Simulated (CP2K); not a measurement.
# PM3 run of CH3BOS2 (SMILES O=CBSS)

Aim: the vertical electron affinity of CH3BOS2 at PM3, from 2 runs. 

The results are computed with CP2K 2026.2.

1 further run of the same task is left out (it didn't finish).

## Step 1: Starting point

CH3BOS2: 8 atoms, total charge 0, spin state singlet. As SMILES, `O=CBSS`. Geometry: a rough force-field guess. This is one conformer, not always the lowest.

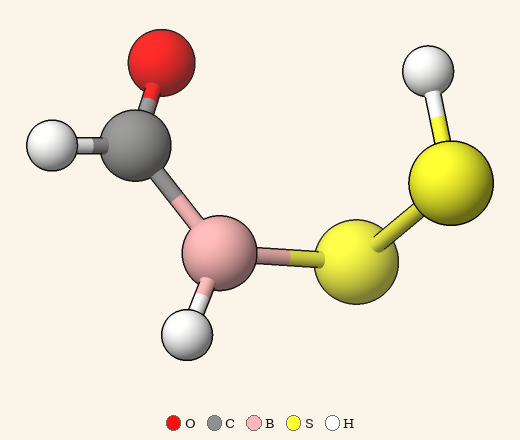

Viewed from a chosen angle; oxygen red, carbon grey, boron pink, sulfur yellow, hydrogen white.

## Step 2: Energy and gradient at PM3

Contents of molecule.pdb:

```
HETATM    1 O    MOL A   1       0.340  -0.611   1.781  1.00  0.00           O
HETATM    2 C    MOL A   1       0.659   0.407   1.138  1.00  0.00           C
HETATM    3 B    MOL A   1       0.680   0.372  -0.438  1.00  0.00           B
HETATM    4 S    MOL A   1       0.283  -1.170  -1.371  1.00  0.00           S
HETATM    5 S    MOL A   1      -1.815  -0.548  -1.516  1.00  0.00           S
HETATM    6 H    MOL A   1       0.958   1.327   1.662  1.00  0.00           H
HETATM    7 H    MOL A   1       1.101   1.325  -1.017  1.00  0.00           H
HETATM    8 H    MOL A   1      -2.113  -1.159  -0.294  1.00  0.00           H
END
```

Contents of calc.inp:

```
&GLOBAL
  PROJECT calc
  RUN_TYPE ENERGY_FORCE
  PRINT_LEVEL MEDIUM
&END GLOBAL

&FORCE_EVAL
  METHOD QUICKSTEP
  &DFT
    &QS
      METHOD PM3
      EPS_DEFAULT 1.0E-10
      &SE
        &COULOMB
          CUTOFF [angstrom] 50
          RC_RANGE [angstrom] 0
        &END COULOMB
        &EXCHANGE
          CUTOFF [angstrom] 50
          RC_RANGE [angstrom] 0
        &END EXCHANGE
      &END SE
    &END QS
    &POISSON
      PERIODIC NONE
      POISSON_SOLVER ANALYTIC
    &END POISSON
    # SCF settings
    &SCF
      SCF_GUESS ATOMIC
      EPS_SCF 1.0E-07
      MAX_SCF 50
      &OT
        MINIMIZER CG
        PRECONDITIONER FULL_SINGLE_INVERSE
      &END OT
      &OUTER_SCF
        EPS_SCF 1.0E-07
        MAX_SCF 10
      &END OUTER_SCF
    &END SCF
    &PRINT
      &MOMENTS
        PERIODIC F
        REFERENCE COM
        MAX_MOMENT 1
      &END MOMENTS
      &MO_CUBES
        NLUMO 5
        NHOMO -1
        WRITE_CUBE F
      &END MO_CUBES
      &HIRSHFELD OFF
      &END HIRSHFELD
    &END PRINT
  &END DFT
  # atoms, cell and kinds
  &SUBSYS
    &CELL
      ABC 13.2 12.5 13.3
      PERIODIC NONE
    &END CELL
    &TOPOLOGY
      COORD_FILE_NAME molecule.pdb
      COORD_FILE_FORMAT PDB
      CONN_FILE_FORMAT OFF
      &CENTER_COORDINATES
      &END CENTER_COORDINATES
    &END TOPOLOGY
  &END SUBSYS
  &PRINT
    &FORCES ON
    &END FORCES
  &END PRINT
&END FORCE_EVAL
```

The run is started by

```bash
$ OMP_NUM_THREADS=1 cp2k.psmp -i calc.inp -o calc.out
```

Standard output:

```text
CP2K| version string:                                       CP2K version 2026.2
[...]
 GLOBAL| Method name                                                        CP2K
[...]
 GLOBAL| Run type                                                   ENERGY_FORCE
[...]
                             - Atoms:                                          8
[...]
                             - Spherical basis functions:                     23
[...]
 Number of electrons:                                                         28
[...]
     1 OT CG       0.80E-01    0.0     0.29925405       -28.1979893744 -2.82E+01
[...]
    16 OT CG       0.26E+00    0.0     0.00000007       -32.6132340328 -5.26E-13
  *** SCF run converged in    16 steps ***
  Core-core repulsion energy [eV]:                           1645.30344004344420
  Core Hamiltonian energy [eV]:                             -1380.33176115178526
  Two-electron integral energy [eV]:                        -2304.84581792498921
  Electronic energy [eV]:                                   -2532.75467011427963
  Total energy [eV]:                                         -887.45123007083555
  Atomic reference energy [eV]:                               887.22394237210494
  Heat of formation [kcal/mol]:                                -5.24137926345250
[...]
 SE_DIPOLE| Moment [Debye]         -0.31249705      -2.62593604      -1.28063162
 SE_DIPOLE| Derivative [a.u.]       0.00000000       0.00000000       0.00000000
 *** WARNING in qs_scf_post_se.F:140 :: Printing of MO cube files not ***
 *** implemented for Semi-Empirical method.                           ***
 ENERGY| Total FORCE_EVAL ( QS ) energy [hartree]            -32.613234032822554
 FORCES| Atomic forces [hartree/bohr]
 FORCES|   Atom     x               y               z               |f|
 FORCES|      1  1.82613143E-02  6.30990137E-02 -3.09251670E-02   7.26039054E-02
 FORCES|      2 -1.58638912E-02 -5.80096828E-02  3.95137824E-02   7.19591922E-02
 FORCES|      3  3.38397736E-03 -2.84512260E-03 -4.51939486E-03   6.32225872E-03
 FORCES|      4 -2.84928822E-02  1.52019129E-02 -1.02272569E-02   3.38753491E-02
 FORCES|      5  3.09106181E-02 -2.02137357E-02  1.90329717E-02   4.15489523E-02
 FORCES|      6 -1.84573559E-03 -3.05745454E-03 -3.31887743E-04   3.58676980E-03
 FORCES|      7 -8.97114621E-05 -7.18589014E-04  8.89346438E-04   1.14688945E-03
 FORCES|      8 -6.26368937E-03  6.54365806E-03 -1.34323941E-02   1.62013110E-02
 FORCES| Sum     3.88578059E-16  2.22044605E-16 -2.22044605E-16
 FORCES| Total atomic force                                       4.99600361E-16
[...]
```

Run time: 1.3 s. Hardware: 1 thread of Arm Neoverse N1, shared host; peak memory 0.14 GiB.

## Step 3: The doublet anion

molecule.pdb is that of step 2.

Contents of molecule.inp:

```
&GLOBAL
  PROJECT molecule
  RUN_TYPE ENERGY_FORCE
  PRINT_LEVEL MEDIUM
&END GLOBAL

&FORCE_EVAL
  METHOD QS
  &DFT
    CHARGE -1
    MULTIPLICITY 2
    UKS T
    # Quickstep
    &QS
      METHOD PM3
      EPS_DEFAULT 1.0E-10
      &SE
        &COULOMB
          CUTOFF [angstrom] 50
          RC_RANGE [angstrom] 0
        &END COULOMB
        &EXCHANGE
          CUTOFF [angstrom] 50
          RC_RANGE [angstrom] 0
        &END EXCHANGE
      &END SE
    &END QS
    &POISSON
      PERIODIC NONE
      POISSON_SOLVER ANALYTIC
    &END POISSON
    # self-consistent field
    &SCF
      SCF_GUESS ATOMIC
      EPS_SCF 1.0E-07
      MAX_SCF 50
      &OT
        MINIMIZER DIIS
        PRECONDITIONER FULL_ALL
      &END OT
      &OUTER_SCF
        EPS_SCF 1.0E-07
        MAX_SCF 5
      &END OUTER_SCF
    &END SCF
    # extra output
    &PRINT
      &MOMENTS
        PERIODIC F
        REFERENCE COM
        MAX_MOMENT 1
      &END MOMENTS
      &MO_CUBES
        NLUMO 1
        NHOMO -1
        WRITE_CUBE F
      &END MO_CUBES
      &HIRSHFELD OFF
      &END HIRSHFELD
    &END PRINT
  &END DFT
  # structure
  &SUBSYS
    # box in angstrom
    &CELL
      ABC 13.2 12.5 13.3
      PERIODIC NONE
    &END CELL
    &TOPOLOGY
      COORD_FILE_NAME molecule.pdb
      COORD_FILE_FORMAT PDB
      CONN_FILE_FORMAT OFF
      &CENTER_COORDINATES
      &END CENTER_COORDINATES
    &END TOPOLOGY
  &END SUBSYS
  &PRINT
    &FORCES ON
    &END FORCES
  &END PRINT
&END FORCE_EVAL
```

The run is started by

```bash
$ OMP_NUM_THREADS=1 cp2k.psmp -i molecule.inp -o molecule.out
```

Standard output:

```text
CP2K| version string:                                       CP2K version 2026.2
[...]
 GLOBAL| Method name                                                        CP2K
[...]
 GLOBAL| Run type                                                   ENERGY_FORCE
[...]
                             - Atoms:                                          8
[...]
                             - Spherical basis functions:                     23
[...]
 Number of electrons:                                                         15
[...]
     1 OT DIIS     0.15E+00    0.0     0.18649223       -28.3339780409 -2.83E+01
[...]
    28 OT DIIS     0.15E+00    0.0     0.00000007       -32.7143958666 -2.33E-11
  *** SCF run converged in    28 steps ***
  Core-core repulsion energy [eV]:                           1645.30344004344420
  Core Hamiltonian energy [eV]:                             -1417.68558589521990
  Two-electron integral energy [eV]:                        -2235.64367541959200
  Electronic energy [eV]:                                   -2535.50742360501590
  Total energy [eV]:                                         -890.20398356157182
  Atomic reference energy [eV]:                               887.22394237210494
  Heat of formation [kcal/mol]:                               -68.72138783551252
[...]
 SE_DIPOLE| Moment [Debye]         -1.60668817      -2.84048216      -3.74085006
 SE_DIPOLE| Derivative [a.u.]       0.00000000       0.00000000       0.00000000
 *** WARNING in qs_scf_post_se.F:140 :: Printing of MO cube files not ***
 *** implemented for Semi-Empirical method.                           ***
 ENERGY| Total FORCE_EVAL ( QS ) energy [hartree]            -32.714395866607283
 FORCES| Atomic forces [hartree/bohr]
 FORCES|   Atom     x               y               z               |f|
 FORCES|      1  1.83001091E-02  6.14512672E-02 -1.95810879E-02   6.70415635E-02
 FORCES|      2 -1.59755329E-02 -6.02322910E-02  2.63792207E-02   6.76683811E-02
 FORCES|      3 -4.49953402E-03 -2.27106824E-02 -1.58863612E-02   2.80784147E-02
 FORCES|      4 -1.62970407E-02  3.38784446E-02  1.46955459E-03   3.76231595E-02
 FORCES|      5  2.55274139E-02 -1.76509278E-02  1.84758227E-02   3.61186951E-02
 FORCES|      6 -2.09737277E-03 -2.68058195E-03  2.77736833E-03   4.39297928E-03
 FORCES|      7  6.12266755E-04  6.78121284E-04 -2.24093429E-04   9.40710859E-04
 FORCES|      8 -5.57030938E-03  7.26665001E-03 -1.34104237E-02   1.62379806E-02
 FORCES| Sum     1.24900090E-16  4.71844785E-16 -5.82867088E-16
 FORCES| Total atomic force                                       7.60244419E-16
[...]
```

Run time: 2.5 s. Hardware: 1 thread of Arm Neoverse N1, shared host; peak memory 0.14 GiB.

## Step 4: Outcome

Level: PM3.

```
                                                  quantity           value
                             singlet CH3BOS2: total energy    -32.61323 Eh
                            singlet CH3BOS2: dipole moment          2.94 D
singlet CH3BOS2: heat of formation at this unrelaxed shape   -5.2 kcal/mol
                 singlet CH3BOS2: largest force on an atom      3.733 eV/Å
                               doublet anion: total energy    -32.71440 Eh
  doublet anion: heat of formation at this unrelaxed shape  -68.7 kcal/mol
                   doublet anion: largest force on an atom      3.480 eV/Å
         vertical electron affinity (to the doublet anion)        2.753 eV
```

What this shows: At fixed nuclei the extra electron is bound by 2.75 eV (63 kcal/mol). The largest force (singlet CH3BOS2) is 3.73 eV/Å: the shape isn't a stationary point for this species at this level. A minimal valence basis can't be trusted even for the sign of an electron affinity.
